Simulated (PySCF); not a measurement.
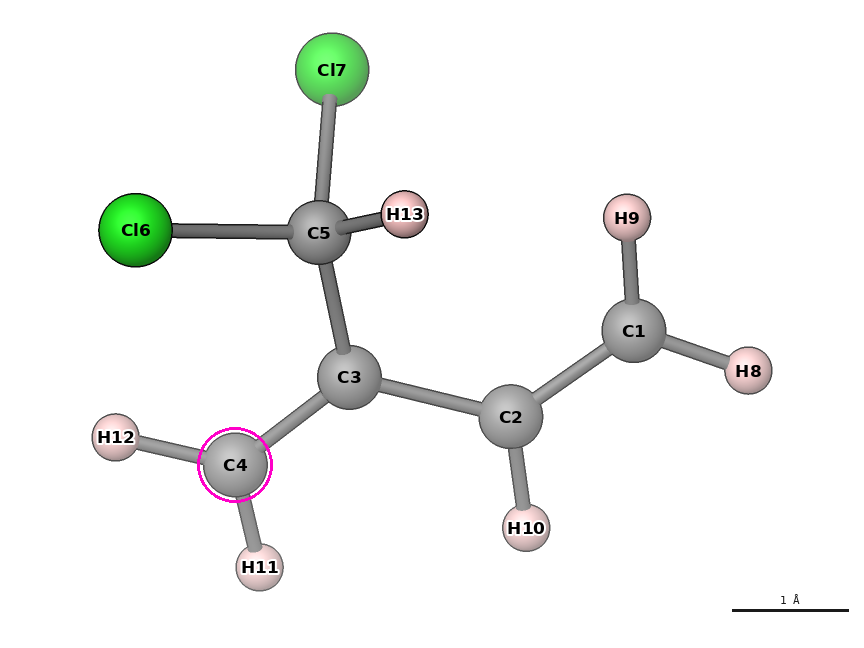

Orthographic view. Distant atoms are faded towards the background colour. Geometry: an end point of a reaction path computed with GFN2-xTB.

**Name the neighbours of the circled atom.**

The circled atom is C4; it is bonded to C3, H11, H12.

**What is the shortest path along bonds from the circled atom to H8?**

C4–C3–C2–C1–H8, 4 bonds; through space the two are 4.52 Å apart.

**Of C5 and H13, which is nearer the viewer?**

H13; the bond to C5 points away from the viewer, so it looks shorter than its 1.09 Å.

Run time: the PBE0/pcSseg-1 NMR shielding run behind this (13 atoms in its input) took 24 s (wall time) on one thread of Intel Xeon Platinum 8259CL, with a peak memory of 0.76 GiB. The host was shared, so the time is rough.
